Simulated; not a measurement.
# A GaN/AlN heterostructure: alignment and tunnelling, part 5 of 6

Wanted: offsets, T(E) and decay with thickness for GaN/AlN. The lead is GaN zinc blende(111) and the layer set into it AlN zinc blende(111), on a common net of side 3.164 Å (-1.7 % and +1.7 % against typed lattice constants near PBE's). Layer spacings come from each crystal relaxed along the normal on that net, and the joins take bond lengths estimated from both crystals. The first steps treat the bulk crystals alone. r2SCAN has lattice constants of its own, so the true strain differs. A measured valence offset exists (0.60 eV, GaN higher) and is compared at the end.

r2SCAN DFT, plane waves, PAW files (the session's first sound run).

So far. Step 10 (Transmission through the layer, stack GaN 14 / AlN 10 …): At the listed wavevectors the lead's channels close after -0.03 eV and open again at +2.28 eV (grid energies). At +2.48 eV, 0.2 eV over the upper of these grid energies, the mean transmission is 0.010, and at -0.23 eV it is 0.021. In the worse lead the potential repeats within 41 meV, which the program flags as too much for a lead, so a field runs through the lead, as a polar stacking gives, or the lead is short.

**14. Relaxation**

This step: r2SCAN DFT, plane waves, PAW files.

The stack is relaxed at a fixed cell, since the spacings at the joins were only estimated. The total length stays as laid. The atoms in the middle of the lead are held.

The input, input.yaml:

```yaml
crystal:
  lattice:
    - [3.164, 0.0, 0.0]
    - [-1.582, 2.7401043776, 0.0]
    - [0.0, 0.0, 30.7337985613]
  atoms:
    - { symbol: "N", position: [0.0, 0.0, 0.0] }
    - { symbol: Ga, position: [0.3333333333, 0.6666666667, 0.0213548224] }
    - { symbol: "N", position: [0.3333333333, 0.6666666667, 0.0846840966] }
    - { symbol: Ga, position: [0.6666666667, 0.3333333333, 0.106038919] }
    - { symbol: "N", position: [0.6666666667, 0.3333333333, 0.1693681932] }
    - { symbol: Ga, position: [0.0, 0.0, 0.1907230156] }
    - { symbol: "N", position: [0.0, 0.0, 0.2540522898] }
    - { symbol: Ga, position: [0.3333333333, 0.6666666667, 0.2754071121] }
    - { symbol: "N", position: [0.3333333333, 0.6666666667, 0.3387363864] }
    - { symbol: Ga, position: [0.6666666667, 0.3333333333, 0.3600912087] }
    - { symbol: "N", position: [0.6666666667, 0.3333333333, 0.4234204829] }
    - { symbol: Ga, position: [0.0, 0.0, 0.4447753053] }
    - { symbol: "N", position: [0.0, 0.0, 0.5081045795] }
    - { symbol: Ga, position: [0.3333333333, 0.6666666667, 0.5294594019] }
    - { symbol: "N", position: [0.3333333333, 0.6666666667, 0.5921399452] }
    - { symbol: Al, position: [0.6666666667, 0.3333333333, 0.6118757723] }
    - { symbol: "N", position: [0.6666666667, 0.3333333333, 0.67358221] }
    - { symbol: Al, position: [0.0, 0.0, 0.693318037] }
    - { symbol: "N", position: [0.0, 0.0, 0.7550244748] }
    - { symbol: Al, position: [0.3333333333, 0.6666666667, 0.7747603018] }
    - { symbol: "N", position: [0.3333333333, 0.6666666667, 0.8364667395] }
    - { symbol: Al, position: [0.6666666667, 0.3333333333, 0.8562025666] }
    - { symbol: "N", position: [0.6666666667, 0.3333333333, 0.9179090043] }
    - { symbol: Al, position: [0.0, 0.0, 0.9376448314] }
kpoints:
  mp_grid: { grid: [12, 12, 1] }
scf:
  occupations: { method: fixed }
  max_iter: 120
hamiltonian:
  xc: r2scan
output:
  eigenvalues: false
  forces: true
relax:
  f_tol: 0.03
  max_steps: 40
  constraints: [{ sites: [2, 3, 4, 5, 6, 7, 8, 9, 10, 11] }]
```

Run with:

```
$ dft run input.yaml --threads 4 --pin off --max-ram 16384MiB --backend cpu --events-out ev --progress --plain --runs-dir out
```

Numbers of over 12 decimals in the logs are rounded to 6 here.

Output:

```text
settings of this run that can trade accuracy for cost: output.eigenvalues: false. Do not mix this run's numbers with those of runs without the same settings; the input reference describes each key
[...]
Crystal: 24 atoms, lattice volume = 266.453 Å³
Basis set: ecut = 500 eV, 6701 PW (Γ), exchange–correlation on 96×96×900 points (64 copies of the dense FFT grid, shifted against one another)
Bands: 107, of which v1, the nominal top of the filled ones, is band 83 counted from 1 (82 counted from 0)
Symmetry: 6 space group operations
[...]
k-points: 19 of 144 (time reversal used)
[...]
SCF iter   1: F=—  HF=-33876.044297 eV  |F-HF|=—  |Δ(HF+E_count)|=         —  Δρ=1.05e-2  dr2=1.91e-1  dr2_τ=1.38e0  ethr=1.77e-3  ⟨swp⟩=4.6  Hψ=6939  notcnv=0  defer=398
[...]
SCF iter   6: F=-33876.590916 eV  HF=-33876.590919 eV  |F-HF|=3.21e-6  |Δ(HF+E_count)|=   1.91e-5  Δρ=4.27e-5  dr2=5.78e-6  dr2_τ=6.54e-7  ethr=1.36e-8  ⟨swp⟩=4.0  Hψ=5982  notcnv=0
SCF 1 converged in 6 iterations: F = -33876.590916 eV  dr2 = 5.78e-6
[...]
relax step   1: F+E_penalty+E_count = -33876.59091599 eV  Δ(F+E_penalty+E_count) = +0.000e0 eV  max|allowed force component| = 6.192e-1 eV/Å  Δτ_max = 0.0000 Å  (6 SCF iters, dr2 threshold 2.25e-5 eV, accepted)
[...]
SCF iter   4: F=-33876.604295 eV  HF=-33876.604299 eV  |F-HF|=3.50e-6  |Δ(HF+E_count)|=   4.79e-6  Δρ=7.42e-5  dr2=1.08e-5  dr2_τ=1.14e-6  ethr=1.44e-8  ⟨swp⟩=4.1  Hψ=6694  notcnv=0
SCF 2 converged in 4 iterations: F = -33876.604295 eV  dr2 = 1.08e-5
relax step   2: F+E_penalty+E_count = -33876.60429509 eV  Δ(F+E_penalty+E_count) = -1.338e-2 eV  max|allowed force component| = 2.773e-1 eV/Å  Δτ_max = 0.0209 Å  (4 SCF iters, dr2 threshold 2.40e-5 eV, accepted)
SCF iter   1: F=—  HF=-33876.609287 eV  |F-HF|=—  |Δ(HF+E_count)|=         —  Δρ=1.14e-3  dr2=4.38e-3  dr2_τ=1.55e-2  ethr=2.46e-5  ⟨swp⟩=3.5  Hψ=3912  notcnv=0  defer=342
[...]
SCF iter   5: F=-33876.608313 eV  HF=-33876.608313 eV  |F-HF|=3.61e-7  |Δ(HF+E_count)|=   2.34e-6  Δρ=2.07e-5  dr2=1.03e-6  dr2_τ=7.02e-8  ethr=2.90e-9  ⟨swp⟩=4.0  Hψ=6630  notcnv=0
SCF 3 converged in 5 iterations: F = -33876.608313 eV  dr2 = 1.03e-6
[...]
relax step   3: F+E_penalty+E_count = -33876.60831299 eV  Δ(F+E_penalty+E_count) = -4.018e-3 eV  max|allowed force component| = 2.170e-2 eV/Å  Δτ_max = 0.0154 Å  (5 SCF iters, dr2 threshold 4.81e-6 eV, accepted)
[...]
SCF iter   4: F=-33876.608314 eV  HF=-33876.608314 eV  |F-HF|=3.64e-11  |Δ(HF+E_count)|=   7.76e-8  Δρ=8.02e-7  dr2=1.74e-9  dr2_τ=1.76e-10  ethr=6.02e-11  ⟨swp⟩=4.0  Hψ=5759  notcnv=0
SCF 4 converged in 4 iterations: F = -33876.608314 eV  dr2 = 1.74e-9
relax step   4: F+E_penalty+E_count = -33876.60831360 eV  Δ(F+E_penalty+E_count) = -6.090e-7 eV  max|allowed force component| = 2.180e-2 eV/Å  Δτ_max = 0.0000 Å  (4 SCF iters, accepted)
[...]
SCF iter   2: F=-33876.608314 eV  HF=-33876.608314 eV  |F-HF|=2.33e-10  |Δ(HF+E_count)|=  1.96e-10  Δρ=4.59e-7  dr2=6.04e-10  dr2_τ=2.05e-11  ethr=1.04e-12  ⟨swp⟩=2.4  Hψ=3695  notcnv=0
SCF 5 converged in 2 iterations: F = -33876.608314 eV  dr2 = 6.04e-10
SCF converged after 2 iterations
Free energy (F): -33876.608314 eV
[...]
Internal energy: -33876.608314 eV  (E = F + TS)
E sigma→0 (E₀):  -33876.608314 eV
Fermi energy:    8.596521 eV
[...]
--- Forces (eV/Å), atoms counted from 1 ---
  atom   1  N      0.00000000    -0.00000000     0.00761437
  atom   2  Ga    -0.00000000     0.00000000     0.00241966
  atom   3  N      0.00000000    -0.00000000     0.02142251
  atom   4  Ga     0.00000000     0.00000000    -0.04015919
  atom   5  N      0.00000000    -0.00000000     0.03247686
  atom   6  Ga     0.00000000     0.00000000    -0.03340984
  atom   7  N      0.00000000    -0.00000000     0.03383774
  atom   8  Ga     0.00000000     0.00000000    -0.03393231
  atom   9  N      0.00000000    -0.00000000     0.03413457
  atom  10  Ga     0.00000000     0.00000000    -0.03410188
  atom  11  N      0.00000000    -0.00000000     0.03577649
  atom  12  Ga     0.00000000     0.00000000    -0.02907916
  atom  13  N      0.00000000    -0.00000000    -0.00128802
  atom  14  Ga     0.00000000     0.00000000     0.00764562
  atom  15  N      0.00000000    -0.00000000     0.01141693
  atom  16  Al     0.00000000     0.00000000    -0.00648481
  atom  17  N      0.00000000    -0.00000000    -0.00286773
  atom  18  Al     0.00000000     0.00000000    -0.00076483
  atom  19  N      0.00000000    -0.00000000    -0.00892847
  atom  20  Al     0.00000000     0.00000000     0.01083854
  atom  21  N      0.00000000    -0.00000000    -0.00441115
  atom  22  Al     0.00000000     0.00000000     0.01522877
  atom  23  N     -0.00000000    -0.00000000     0.00507700
  atom  24  Al     0.00000000     0.00000000    -0.02180063
  max |Σ_I F_I| component: 6.61e-4 eV/Å
--- Relaxed structure (4 steps of the walk, 4 accepted, 0 SCFs on fresh bases) ---
  F+E_penalty+E_count = -33876.60831360 eV   max|allowed force component| = 2.180e-2 eV/Å
  atoms:
    - { symbol: N, position: [-2.424824222359276e-19, 0, -0.000337273] }
    - { symbol: Ga, position: [0.333333, 0.666667, 0.021368] }
    - { symbol: N, position: [0.333333, 0.666667, 0.0846840966] }
    - { symbol: Ga, position: [0.666667, 0.333333, 0.106039] }
    - { symbol: N, position: [0.666667, 0.333333, 0.1693681932] }
    - { symbol: Ga, position: [0.0, 0.0, 0.190723] }
    - { symbol: N, position: [0.0, 0.0, 0.2540522898] }
    - { symbol: Ga, position: [0.333333, 0.666667, 0.2754071121] }
    - { symbol: N, position: [0.333333, 0.666667, 0.3387363864] }
    - { symbol: Ga, position: [0.666667, 0.333333, 0.360091] }
    - { symbol: N, position: [0.666667, 0.333333, 0.4234204829] }
    - { symbol: Ga, position: [0.0, 0.0, 0.444775] }
    - { symbol: N, position: [0, 0, 0.508113] }
    - { symbol: Ga, position: [0.333333, 0.666667, 0.529562] }
    - { symbol: N, position: [0.333333, 0.666667, 0.593322] }
    - { symbol: Al, position: [0.666667, 0.333333, 0.612620] }
    - { symbol: N, position: [0.666667, 0.333333, 0.674283] }
    - { symbol: Al, position: [5.701110656898321e-19, 0, 0.694111] }
    - { symbol: N, position: [5.166263958228353e-19, 0, 0.755743] }
    - { symbol: Al, position: [0.333333, 0.666667, 0.775551] }
    - { symbol: N, position: [0.333333, 0.666667, 0.837184] }
    - { symbol: Al, position: [0.666667, 0.333333, 0.857010] }
    - { symbol: N, position: [0.666667, 0.333333, 0.918671] }
    - { symbol: Al, position: [5.24754213284192e-19, 0, 0.938375] }
[...]
```

Run time: 59 s. Hardware: 4 threads of Arm Neoverse V2, shared host; peak memory 1.5 GiB.

The steps of the relaxation:

```
step  energy less that of the first step (eV)  largest force component (eV/Å)
   1                                   0.0000                          0.6192
   2                                  -0.0134                          0.2773
   3                                  -0.0174                          0.0217
   4                                  -0.0174                          0.0218
```

Forces are held to the 6 operations that the run works with; a distortion that breaks them can't arise in this run.

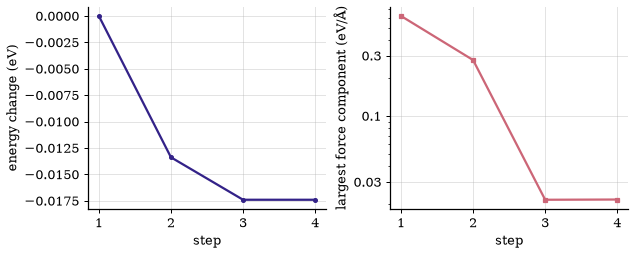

Energy and largest force along the relaxation.

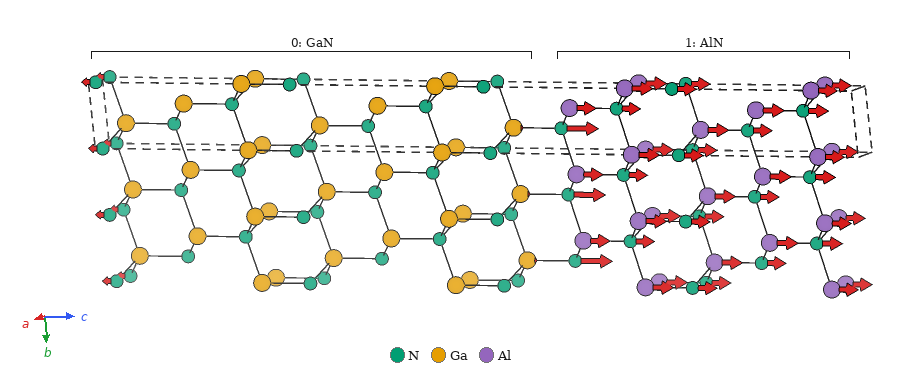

Displacements in the relaxation, exaggerated; the longest in the cell stands for 0.04 Å. Bonds to atoms that aren't drawn are left out. 1×3×1 cells are drawn. Some periodic images of atoms are drawn too.

The atoms that moved most (Å):

```
atom     dx     dy     dz  length
 N15  0.000  0.000  0.036   0.036
Al22  0.000  0.000  0.025   0.025
Al18  0.000  0.000  0.024   0.024
Al20  0.000  0.000  0.024   0.024
 N23  0.000  0.000  0.023   0.023
Al16  0.000  0.000  0.023   0.023
Al24  0.000  0.000  0.022   0.022
 N19  0.000  0.000  0.022   0.022
```

The relaxed structure:

```xyz
24
Lattice="3.1640 0.0000 0.0000 -1.5820 2.7401 0.0000 0.0000 0.0000 30.7338" Properties=species:S:1:pos:R:3 pbc="T T T"
N     0.0000    0.0000   -0.0104
Ga    0.0000    1.8267    0.6567
N     0.0000    1.8267    2.6027
Ga    1.5820    0.9134    3.2590
N     1.5820    0.9134    5.2053
Ga    0.0000    0.0000    5.8616
N     0.0000    0.0000    7.8080
Ga    0.0000    1.8267    8.4643
N     0.0000    1.8267   10.4107
Ga    1.5820    0.9134   11.0670
N     1.5820    0.9134   13.0133
Ga    0.0000    0.0000   13.6696
N     0.0000    0.0000   15.6162
Ga    0.0000    1.8267   16.2754
N     0.0000    1.8267   18.2350
Al    1.5820    0.9134   18.8281
N     1.5820    0.9134   20.7233
Al    0.0000    0.0000   21.3327
N     0.0000    0.0000   23.2269
Al    0.0000    1.8267   23.8356
N     0.0000    1.8267   25.7298
Al    1.5820    0.9134   26.3392
N     1.5820    0.9134   28.2342
Al    0.0000    0.0000   28.8398
```

This step gave:

* free energy: -33876.6083 eV
* Fermi energy: 8.597 eV

The largest force component on a free atom ends at 0.022 eV/Å.

**15. T(E) with relaxed joins, stack GaN 14 / AlN 10, barrier thickness 12.54 Å**

This step: r2SCAN DFT, plane waves, PAW files; ballistic transmission by layer matching, the first crystal as both leads.

T(E) again on the relaxed positions.

The input, input.yaml:

```yaml
crystal:
  lattice:
    - [3.164, 0.0, 0.0]
    - [-1.582, 2.7401043776, 0.0]
    - [0.0, 0.0, 30.7337985613]
  atoms:
    - { symbol: "N", position: [0.0, 0.0, -0.000337273] }
    - { symbol: Ga, position: [0.3333333333, 0.6666666667, 0.0213677528] }
    - { symbol: "N", position: [0.3333333333, 0.6666666667, 0.0846840966] }
    - { symbol: Ga, position: [0.6666666667, 0.3333333333, 0.106038919] }
    - { symbol: "N", position: [0.6666666667, 0.3333333333, 0.1693681932] }
    - { symbol: Ga, position: [0.0, 0.0, 0.1907230156] }
    - { symbol: "N", position: [0.0, 0.0, 0.2540522898] }
    - { symbol: Ga, position: [0.3333333333, 0.6666666667, 0.2754071121] }
    - { symbol: "N", position: [0.3333333333, 0.6666666667, 0.3387363864] }
    - { symbol: Ga, position: [0.6666666667, 0.3333333333, 0.3600912087] }
    - { symbol: "N", position: [0.6666666667, 0.3333333333, 0.4234204829] }
    - { symbol: Ga, position: [0.0, 0.0, 0.4447753053] }
    - { symbol: "N", position: [0.0, 0.0, 0.5081127678] }
    - { symbol: Ga, position: [0.3333333333, 0.6666666667, 0.529561752] }
    - { symbol: "N", position: [0.3333333333, 0.6666666667, 0.5933218231] }
    - { symbol: Al, position: [0.6666666667, 0.3333333333, 0.6126198535] }
    - { symbol: "N", position: [0.6666666667, 0.3333333333, 0.6742833389] }
    - { symbol: Al, position: [0.0, 0.0, 0.6941110143] }
    - { symbol: "N", position: [0.0, 0.0, 0.7557430593] }
    - { symbol: Al, position: [0.3333333333, 0.6666666667, 0.7755511643] }
    - { symbol: "N", position: [0.3333333333, 0.6666666667, 0.8371841046] }
    - { symbol: Al, position: [0.6666666667, 0.3333333333, 0.8570104554] }
    - { symbol: "N", position: [0.6666666667, 0.3333333333, 0.9186705678] }
    - { symbol: Al, position: [0.0, 0.0, 0.938374721] }
kpoints:
  mp_grid: { grid: [12, 12, 1] }
scf:
  occupations: { method: fixed }
  max_iter: 120
hamiltonian:
  xc: r2scan
output:
  eigenvalues: true
  transmission:
    leads: [[6, 8]]
    kpoints: [[0.0, 0.0]]
    e_range: [-1.5, 4.2]
    de: 0.07
  write_potential: true
  write_density: true
  volumetric_format: npy
checkpoint:
  write: relaxed.run
  compress: false
  write_wavefunctions: false
```

Output:

```text
[...]
Crystal: 24 atoms, lattice volume = 266.453 Å³
Basis set: ecut = 500 eV, 6701 PW (Γ), exchange–correlation on 96×96×900 points (64 copies of the dense FFT grid, shifted against one another)
Bands: 107, of which v1, the nominal top of the filled ones, is band 83 counted from 1 (82 counted from 0)
Symmetry: 6 space group operations
[...]
k-points: 19 of 144 (time reversal used)
[...]
SCF iter   1: F=—  HF=-33876.057457 eV  |F-HF|=—  |Δ(HF+E_count)|=         —  Δρ=1.05e-2  dr2=1.73e-1  dr2_τ=1.39e0  ethr=1.77e-3  ⟨swp⟩=4.4  Hψ=7337  notcnv=0  defer=397
[...]
SCF iter   8: F=-33876.608314 eV  HF=-33876.608314 eV  |F-HF|=1.77e-8  |Δ(HF+E_count)|=   1.34e-8  Δρ=4.62e-6  dr2=5.65e-8  dr2_τ=4.64e-9  ethr=6.02e-11  ⟨swp⟩=16.3  Hψ=10961  notcnv=0
SCF 1 converged in 8 iterations: F = -33876.608314 eV  dr2 = 5.65e-8
[...]
transmission: 12 of 42 steps passed
transmission: 20 of 42 steps passed
[...]
transmission: 42 of 42 steps passed
SCF converged after 8 iterations
Free energy (F): -33876.608314 eV
[...]
Internal energy: -33876.608314 eV  (E = F + TS)
E sigma→0 (E₀):  -33876.608314 eV
Fermi energy:    8.596578 eV
[...]
--- Band table (eV; the first three rows and the last of 19) ---
  k-point 0: bands = [... 79 lower, 8.4586, 8.4586, 8.5966, 8.5966, 11.0656, 11.7047, 12.1847, 12.9030, ... 20 higher]
  k-point 1: bands = [... 79 lower, 8.2097, 8.3628, 8.3850, 8.5301, 11.5909, 12.1087, 12.5763, 13.2300, ... 20 higher]
  k-point 2: bands = [... 79 lower, 7.9785, 8.1780, 8.2020, 8.3385, 12.5014, 12.8751, 13.3238, 13.8340, ... 20 higher]
  k-point 18: bands = [... 79 lower, 6.4983, 6.6954, 6.7223, 6.7519, 14.5235, 14.5363, 14.6041, 14.7567, ... 20 higher]
--- Transmission ---
  basis      : 85 plane waves across, 42 finite elements along
  points     : 1, as listed
[...]
channels       : 0.000000e0 a spin
[...]
slowest decay  : 0.1511 /Å at (0.0000, 0.0000)
  junction   : crystal 0 to crystal 0, 11.71 to 39.84 Å
    transmission   : 0.000000e0 a spin
[...]
```

It took 31 s on 4 threads; peak memory 1.6 GiB; 2 min of CPU time.

Numbers from this step:

| Quantity | Value |
| --- | --- |
| gap on the k-mesh | 2.469 eV |
| potential step in the lower lead | 34.6 meV |

One spin. The transmission, mean over the listed wavevectors by energy, zero at the highest filled level on the SCF mesh:

```
energy (eV)  transmission, mean over the listed wavevectors
    -1.5000                                           0.996
    -1.2200                                           0.859
    -1.0100                                           0.559
    -0.7300                                           0.252
    -0.5200                                           0.136
    -0.2400                                          0.0555
    -0.0300                                          5.6e-9
     0.2500                                               0
     0.5300                                               0
     0.7400                                               0
     1.0200                                               0
     1.2300                                               0
     1.5100                                               0
     1.7200                                               0
     2.0000                                               0
     2.2800                                         0.00142
     2.4900                                         0.00561
     2.7700                                          0.0146
     2.9800                                          0.0267
     3.2600                                          0.0590
     3.4700                                           0.113
     3.7500                                           0.301
     4.0300                                           0.755
```

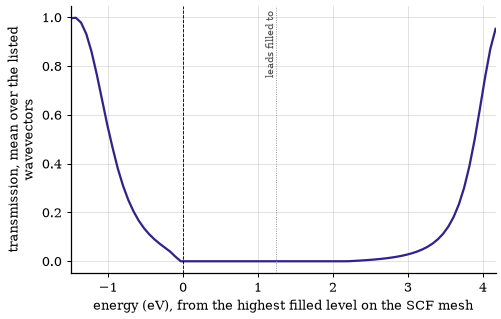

Transmission, mean over the listed wavevectors, plotted against energy.

At the listed wavevectors the lead's channels close after -0.03 eV and open again at +2.21 eV (grid energies). At +2.41 eV, 0.2 eV over the upper of these grid energies, the mean transmission is 0.0039, and at -0.23 eV it is 0.053. In the worse lead the potential repeats within 35 meV, which the program flags as too much for a lead, so a field runs through the lead, as a polar stacking gives, or the lead is short.

**16. Band offsets on the relaxed joins**

This step: Band offsets by the line-up of averaged potentials, r2SCAN DFT, plane waves, PAW files.

The spacings at the joins set the interface dipole, so the alignment is repeated on the relaxed stack.

The input, align.yaml:

```yaml
offset:
  left: { bulk: { run: GaN.run }, window: [5.846, 11.051], period: 2.6027 }
  right: { bulk: { run: AlN.run }, window: [21.751, 25.93], period: 2.503 }
  interface: { run: relaxed.run, axis: 3 }
```

Run with:

```
$ dft align-bands align.yaml -- --threads 4 --pin off
```

Output:

```text
valence offset -0.710 eV, conduction offset +0.814 eV (right less left)
[...]
line-up +0.3256 eV
[...]
```

Wall time 0.07 s (4 threads).

Numbers from this step:

| Item | Value |
| --- | --- |
| valence-band offset | -0.7102 eV |
| conduction-band offset | 0.8145 eV |
| line-up of the mean potentials | 0.3256 eV |
| climb of the potential across the left window | -0.06870 eV |
| climb of the potential across the right window | 0.06749 eV |

The valence offset is -0.71 eV. The program warns that the averaged potential varies by up to 0.069 eV inside a window, over its limit of 0.03 eV, so these middles are not quite bulk-like. The climbs have opposite signs, a built-in field, so the offset depends on where the windows lie. By hand: the valence edge lies +4.256 eV from the mean potential in the first crystal and +3.220 eV in the second, and the means differ by +0.326 eV across the join, so the offset is (+3.220) − (+4.256) + (+0.326) = -0.710 eV.

(Part 5 of 6 ends here.)

[Logs are printed without paths, hosts, clocks, repeated set-up lines and the standing remarks that a program may print on its own settings, such as how far it seeks lower states.]

[Hosts, paths, dates, database ids (printed as entryN), source tags and the programs' standing remarks are cut or masked in the printed files.]
